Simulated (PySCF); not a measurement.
```xyz
14

Al    0.1835    0.0478   -1.7233
N     0.1746    0.3672    0.2414
C     0.9511   -0.6876    0.9094
C    -1.2173    0.4591    0.7066
H     0.6344    1.2664    0.4001
H     1.9784   -0.6674    0.5229
H     0.5050   -1.6584    0.6535
H     0.9534   -0.5588    2.0030
H    -1.2714    0.6274    1.7935
H    -1.7139    1.2783    0.1703
H    -1.7286   -0.4796    0.4528
F     1.8204    0.0251   -2.0555
F    -0.6846    1.3648   -2.2722
F    -0.6045   -1.4281   -1.7593
```

Geometry: PBE0-D3(BJ)/def2-SVP.

All numbers below come from PBE0/pcSseg-1 Al:pcSseg-2, SCF density, gas phase, non-relativistic in PySCF 2.14.0.

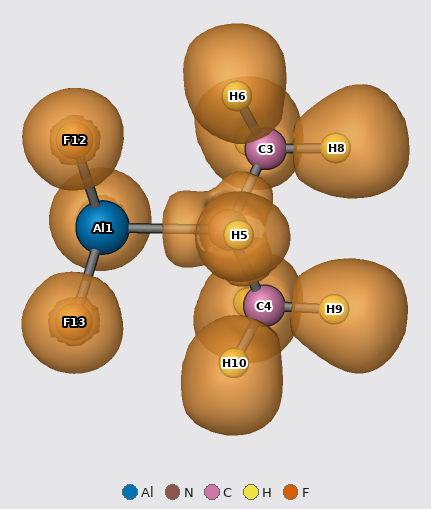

C2H7AlF3N (SMILES C[NH](C)->[Al]([F])([F])[F]). Isosurface of the electron localisation function at 0.75 (orange), seen across its widest extent. Core shells and regions of very low density are left out.

Identify the bonds, lone pairs and shells in this picture.

Answer. At this value the surface marks out seven regions around hydrogen nuclei and three regions wrapped around F (the valence shell of each). Profiles from the grid: C–N (1.47 Å): the ELF peaks at about 0.95 between the atoms; a shared electron pair. Al–F (1.67 Å): the ELF peaks at about 0.85 in the valence shell of F, 0.5 Å from its nucleus, and is about 0.40 at the midpoint.

Timing: the PBE0/pcSseg-1 Al:pcSseg-2 NMR shielding run behind this (14 atoms in its input) needed 42 s (wall time) on one thread of Intel Xeon at 2.7 GHz, with a peak memory of 1 GiB. The host was shared with other jobs.
